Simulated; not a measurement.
# Pt: one cell under several functionals

Aim: hold the geometry of Pt and change the functional (LDA, PBEsol, r²SCAN), with LAPW and PAW, to see how pressure and electronic structure move. Some runs scale the volume too.

Computed with an electronic-structure code (DFT, scalar-relativistic, functionals as named in each step, unless a step's input says otherwise).

2 further runs of the same task are left out: 2 set aside as unsound or not needed.

## (1) The system as given

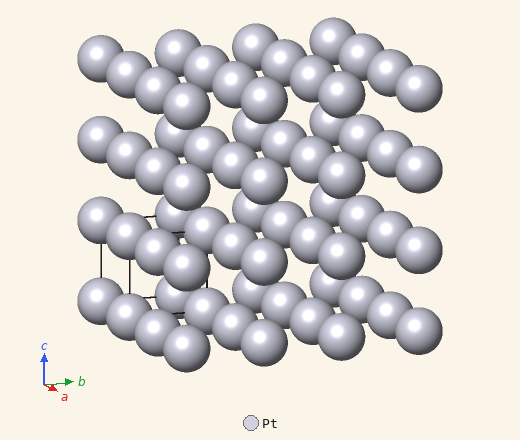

The starting structure, seen slightly off an axis (platinum light grey). 3×3×3 cells are drawn. Atoms on the faces are drawn again on the opposite ones.

As a file:

```cif
data_structure
_symmetry_space_group_name_H-M 'Pm-3m'
_symmetry_Int_Tables_number 221
_cell_length_a 2.6249
_cell_length_b 2.6249
_cell_length_c 2.6249
_cell_angle_alpha 90.000
_cell_angle_beta 90.000
_cell_angle_gamma 90.000
_cell_volume 18.09
loop_
_atom_site_label
_atom_site_type_symbol
_atom_site_symmetry_multiplicity
_atom_site_Wyckoff_symbol
_atom_site_fract_x
_atom_site_fract_y
_atom_site_fract_z
_atom_site_occupancy
Pt1 Pt 1 a 0.00000 0.00000 0.00000 1
```

The file gives the conventional cell by its symmetry; the runs use the cell typed in the input.

## (2) LDA, LAPW

Contents of input.yaml:

```yaml
crystal:
  lattice:
    - [2.6249474255, 0.0, 0.0]
    - [0.0, 2.6249474255, 0.0]
    - [0.0, 0.0, 2.6249474255]
  atoms:
    - { symbol: Pt, position: [0.0, 0.0, 0.0] }
kpoints:
  mp_grid: { grid: [12, 12, 12] }
  band_path:
    path:
      - [0.0, 0.0, 0.0]
      - [0.0, 0.5, 0.0]
      - [0.5, 0.5, 0.0]
      - [0.0, 0.0, 0.0]
      - [0.5, 0.5, 0.5]
      - [0.0, 0.5, 0.0]
      - [0.5, 0.5, 0.5]
      - [0.5, 0.5, 0.0]
    npoints: 5
scf:
  occupations: { method: fermi_dirac, width: 0.08 }
hamiltonian:
  xc: lda
  pseudopotentials: { kind: all_electron, lapw: { basis_error: 0.00025 } }
output:
  forces: true
  stress: true
  eigenvalues: true
```

Started as:

```sh
> dft run input.yaml --threads 1 --pin off --max-ram 2048MiB --backend cpu --events-out ev --progress --plain --runs-dir out
```

Log, shortened:

```text
LAPW: plane waves up to 9.641 Å⁻¹, error target 2.5e-4 eV per atom; small_component_spin mean_spin; Pt in spheres of 1.312 Å, 48 of its electrons in bands, Dirac shells []
[...]
Pseudopotentials: kind: all_electron
Pseudopotential: Pt, LAPW, valence charge 48, Koelling and Harmon's equation, gaussian nucleus
Functional definition: SPW92
[...]
Crystal: 1 atoms, lattice volume = 18.087 Å³
Basis set: ecut = 354.1441313119241 eV, 257 PW (Γ), exchange–correlation at level 2
Bands: 29, of which v1, the nominal top of the filled ones, is band 24 counted from 1 (23 counted from 0)
Symmetry: 48 space group operations
Space group: Pm-3m (ITA 221), of the structure as read, at distance tolerance 2.6e-5 Å
k-points: 84 of 1728
[...]
SCF iter   1: F=—  HF=-500679.305223 eV  |F-HF|=—  |Δ(HF+E_count)|=         —  Δρ=3.51e-2  dr2=1.92e-1  ethr=3.99e-4  ⟨swp⟩=2.8  Hψ=14655  notcnv=0
[...]
the basis was enlarged: its passes take 1.4 MiB over the memory plan, 1 of 1 planned eigensolver slots
[...]
SCF iter   6: F=-500678.917264 eV  HF=-500678.917264 eV  |F-HF|=7.10e-9  |Δ(HF+E_count)|=   5.49e-6  Δρ=1.28e-5  dr2=1.31e-8  ethr=1.85e-8  ⟨swp⟩=2.1  Hψ=7046  notcnv=0
[...]
NSCF: frozen V_eff on 36 k-points
SCF converged after 6 iterations
Free energy (F): -500678.917264 eV
[...]
E sigma→0 (E₀):  -500678.903433 eV
Entropy (-TS):   -0.027661 eV (-27.661 meV/atom)
Fermi energy:    22.456362 eV
[...]
--- Forces (eV/Å), atoms counted from 1 ---
  atom   1  Pt    -0.00000000     0.00000000     0.00000000
[...]
--- Stress (GPa, compression-positive) ---
      -12.579739      -0.000000       0.000000
       -0.000000     -12.579739       0.000000
        0.000000       0.000000     -12.579739
  P = ⅓ Tr σ = -12.5797 GPa (-125.797 kbar)
--- Band table (eV; the first three rows and the last of 84) ---
[...]
```

Run time: 25 s. Hardware: 1 thread, shared host.

Read from it: pressure -12.58 GPa; no gap.

## (3) LDA, PAW

Changes to input.yaml since step 2:

```diff
@@ -24,3 +24,3 @@
   xc: lda
-  pseudopotentials: { kind: all_electron, lapw: { basis_error: 0.00025 } }
+  pseudopotentials: { kind: paw }
 output:
@@ -29 +29,2 @@
   eigenvalues: true
+  efg: { contact_densities: true }
```

Started as:

```sh
> dft run input.yaml --threads 1 --pin off --max-ram 2048MiB --backend cpu --events-out ev --progress --plain --runs-dir out
```

Log, shortened:

```text
Pt: output.efg is read without spin–orbit coupling, which moves field gradients at and beside such atoms by some per cent and up to a factor of two; PAW files take it under magnetization.noncollinear and magnetization.spin_orbit
[...]
Pseudopotentials: kind: paw
Pseudopotential: Pt, paw, valence charge 18, recommended cutoff 420 eV (normal)
[... 1 set-up line as earlier in the session ...]
[...]
Crystal: 1 atoms, lattice volume = 18.087 Å³
Basis set: ecut = 420 eV, 365 PW (Γ)
Bands: 13, of which v1, the nominal top of the filled ones, is band 9 counted from 1 (8 counted from 0)
[... 2 set-up lines as earlier in the session ...]
k-points: 84 of 1728
[...]
SCF iter   1: F=—  HF=-12244.427147 eV  |F-HF|=—  |Δ(HF+E_count)|=         —  Δρ=9.32e-3  dr2=1.13e-2  ethr=1.77e-3  ⟨swp⟩=4.8  Hψ=5907  notcnv=0
[...]
NSCF: frozen V_eff on 36 k-points
SCF converged after 6 iterations
Free energy (F): -12244.423706 eV
[...]
E sigma→0 (E₀):  -12244.409869 eV
Entropy (-TS):   -0.027674 eV (-27.674 meV/atom)
Fermi energy:    17.872568 eV
[...]
--- Forces (eV/Å), atoms counted from 1 ---
  atom   1  Pt     0.00000000     0.00000000    -0.00000000
[...]
--- Stress (GPa, compression-positive) ---
      -12.586083      -0.000000       0.000000
       -0.000000     -12.586083       0.000000
        0.000000       0.000000     -12.586083
  P = ⅓ Tr σ = -12.5861 GPa (-125.861 kbar)
--- PAW observables at the nuclei: V_zz in 10²¹ V/m², potentials from the cell's mean, atoms counted from 1 ---
  atom   1  Pt V_zz =    -0.000000   η = 0.0000   by run symmetry: forbidden
            electrostatic potential = -16123.609300 V   contact ρ = 12038678.691575 e/Å³
--- Band table (eV; the first three rows and the last of 84) ---
  k-point 0: bands = ["-80.2870", "-34.1762", "-34.1762", "-34.1762", "9.4759", "12.2742", "12.2742", "18.2280", "18.2280", "18.2280", "33.0067", "33.0067", "33.0067"]
[...]
```

Run time: 3.6 s. Hardware: 1 thread, shared host.

This run gives: pressure -12.59 GPa; no gap.

## (4) PBEsol, LAPW

Changes to input.yaml since step 3:

```diff
@@ -23,4 +23,4 @@
 hamiltonian:
-  xc: lda
-  pseudopotentials: { kind: paw }
+  xc: pbesol
+  pseudopotentials: { kind: all_electron, lapw: { basis_error: 0.00025 } }
 output:
@@ -29,2 +29 @@
   eigenvalues: true
-  efg: { contact_densities: true }
```

Started as:

```sh
> dft run input.yaml --threads 1 --pin off --max-ram 2048MiB --backend cpu --events-out ev --progress --plain --runs-dir out
```

Log, shortened:

```text
LAPW: plane waves up to 9.643 Å⁻¹, error target 2.5e-4 eV per atom; small_component_spin mean_spin; Pt in spheres of 1.312 Å, 48 of its electrons in bands, Dirac shells []
[...]
[... 2 set-up lines as earlier in the session ...]
Functional definition: PBEsol
[...]
Crystal: 1 atoms, lattice volume = 18.087 Å³
Basis set: ecut = 354.3132453085864 eV, 257 PW (Γ), exchange–correlation at level 2
Bands: 29, of which v1, the nominal top of the filled ones, is band 24 counted from 1 (23 counted from 0)
[... 2 set-up lines as earlier in the session ...]
k-points: 84 of 1728
[...]
SCF iter   1: F=—  HF=-500817.985005 eV  |F-HF|=—  |Δ(HF+E_count)|=         —  Δρ=3.60e-2  dr2=2.07e-1  ethr=4.31e-4  ⟨swp⟩=2.7  Hψ=14618  notcnv=0
[...]
the basis was enlarged: its passes take 1.5 MiB over the memory plan, 1 of 1 planned eigensolver slots
[...]
SCF iter   6: F=-500817.606671 eV  HF=-500817.606671 eV  |F-HF|=4.93e-8  |Δ(HF+E_count)|=   1.29e-5  Δρ=1.62e-5  dr2=2.03e-8  ethr=1.83e-8  ⟨swp⟩=3.0  Hψ=7249  notcnv=0
[...]
NSCF: frozen V_eff on 36 k-points
SCF converged after 6 iterations
Free energy (F): -500817.606671 eV
[...]
E sigma→0 (E₀):  -500817.592698 eV
Entropy (-TS):   -0.027946 eV (-27.946 meV/atom)
Fermi energy:    22.641690 eV
[...]
--- Forces (eV/Å), atoms counted from 1 ---
  atom   1  Pt    -0.00000000     0.00000000     0.00000000
[...]
--- Stress (GPa, compression-positive) ---
       -8.301690       0.000000       0.000000
        0.000000      -8.301690       0.000000
        0.000000       0.000000      -8.301690
  P = ⅓ Tr σ = -8.3017 GPa (-83.017 kbar)
--- Band table (eV; the first three rows and the last of 84) ---
[...]
```

It took 21 s on 1 thread, shared host.

Result: pressure -8.30 GPa; no gap.

## (5) PBEsol, PAW

Changes to input.yaml since step 4:

```diff
@@ -24,3 +24,3 @@
   xc: pbesol
-  pseudopotentials: { kind: all_electron, lapw: { basis_error: 0.00025 } }
+  pseudopotentials: { kind: paw }
 output:
@@ -29 +29,6 @@
   eigenvalues: true
+  efg: { contact_densities: true }
+  write_density: true
+  write_potential: true
+  elf: true
+  volumetric_format: npy
```

Started as:

```sh
> dft run input.yaml --threads 1 --pin off --max-ram 2048MiB --backend cpu --events-out ev --progress --plain --runs-dir out
```

Log, shortened:

```text
Pt: output.efg is read without spin–orbit coupling, which moves field gradients at and beside such atoms by some per cent and up to a factor of two; PAW files take it under magnetization.noncollinear and magnetization.spin_orbit
[...]
[... 3 set-up lines as earlier in the session ...]
[...]
Crystal: 1 atoms, lattice volume = 18.087 Å³
Basis set: ecut = 420 eV, 365 PW (Γ), exchange–correlation on 36×36×36 points (8 copies of the dense FFT grid, shifted against one another)
Bands: 13, of which v1, the nominal top of the filled ones, is band 9 counted from 1 (8 counted from 0)
[... 2 set-up lines as earlier in the session ...]
k-points: 84 of 1728
[...]
NSCF: frozen V_eff on 36 k-points
SCF converged after 6 iterations
Free energy (F): -12383.277810 eV
[...]
E sigma→0 (E₀):  -12383.263833 eV
Entropy (-TS):   -0.027954 eV (-27.954 meV/atom)
Fermi energy:    18.060982 eV
[...]
--- Forces (eV/Å), atoms counted from 1 ---
  atom   1  Pt     0.00000000     0.00000000    -0.00000000
[...]
--- Stress (GPa, compression-positive) ---
       -8.295451      -0.000000       0.000000
        0.000000      -8.295451       0.000000
        0.000000       0.000000      -8.295451
  P = ⅓ Tr σ = -8.2955 GPa (-82.955 kbar)
--- PAW observables at the nuclei: V_zz in 10²¹ V/m², potentials from the cell's mean, atoms counted from 1 ---
  atom   1  Pt V_zz =    -0.000000   η = 0.0000   by run symmetry: forbidden
            electrostatic potential = -16123.475564 V   contact ρ = 12069441.307462 e/Å³
--- Band table (eV; the first three rows and the last of 84) ---
  k-point 0: bands = ["-80.0072", "-33.9642", "-33.9642", "-33.9642", "9.6703", "12.4722", "12.4722", "18.4111", "18.4111", "18.4111", "33.2105", "33.2105", "33.2105"]
[...]
```

It took 4.2 s on 1 thread, shared host.

Result: pressure -8.30 GPa; no gap.

## (6) PBEsol, LAPW, volume × 0.96

Contents of input.yaml:

```yaml
crystal:
  lattice:
    - [2.5894708141, 0.0, 0.0]
    - [0.0, 2.5894708141, 0.0]
    - [0.0, 0.0, 2.5894708141]
  atoms:
    - { symbol: Pt, position: [0.0, 0.0, 0.0] }
kpoints:
  mp_grid: { grid: [12, 12, 12] }
scf:
  occupations: { method: fermi_dirac, width: 0.08 }
hamiltonian:
  xc: pbesol
  pseudopotentials: { kind: all_electron, lapw: { basis_error: 0.00025 } }
output:
  forces: true
  stress: true
  eigenvalues: true
```

Started as:

```sh
> dft run input.yaml --threads 1 --pin off --max-ram 2048MiB --backend cpu --events-out ev --progress --plain --runs-dir out
```

Log, shortened:

```text
LAPW: plane waves up to 9.802 Å⁻¹, error target 2.5e-4 eV per atom; small_component_spin mean_spin; Pt in spheres of 1.295 Å, 48 of its electrons in bands, Dirac shells []
[...]
[... 3 set-up lines as earlier in the session ...]
[...]
Crystal: 1 atoms, lattice volume = 17.363 Å³
Basis set: ecut = 366.0580260316544 eV, 257 PW (Γ), exchange–correlation at level 2
Bands: 29, of which v1, the nominal top of the filled ones, is band 24 counted from 1 (23 counted from 0)
[... 2 set-up lines as earlier in the session ...]
k-points: 84 of 1728
[...]
SCF iter   1: F=—  HF=-500817.995919 eV  |F-HF|=—  |Δ(HF+E_count)|=         —  Δρ=3.73e-2  dr2=2.06e-1  ethr=4.28e-4  ⟨swp⟩=2.8  Hψ=14642  notcnv=0
[...]
the basis was enlarged: its passes take 1.5 MiB over the memory plan, 1 of 1 planned eigensolver slots
[...]
SCF iter   6: F=-500817.627171 eV  HF=-500817.627171 eV  |F-HF|=4.34e-8  |Δ(HF+E_count)|=   1.18e-5  Δρ=2.12e-5  dr2=3.35e-8  ethr=1.44e-8  ⟨swp⟩=3.0  Hψ=7227  notcnv=0
[...]
SCF converged after 6 iterations
Free energy (F): -500817.627171 eV
[...]
E sigma→0 (E₀):  -500817.613943 eV
Entropy (-TS):   -0.026456 eV (-26.456 meV/atom)
Fermi energy:    23.896520 eV
[...]
--- Forces (eV/Å), atoms counted from 1 ---
  atom   1  Pt    -0.00000000    -0.00000000     0.00000000
[...]
--- Stress (GPa, compression-positive) ---
       -0.434131      -0.000000       0.000000
       -0.000000      -0.434131       0.000000
        0.000000       0.000000      -0.434131
  P = ⅓ Tr σ = -0.4341 GPa (-4.341 kbar)
--- Band table (eV; the first three rows and the last of 84) ---
[...]
```

Wall time 22 s (1 thread, shared host).

Result: pressure -0.43 GPa; no gap.

(Part 1 of 2 ends here.)
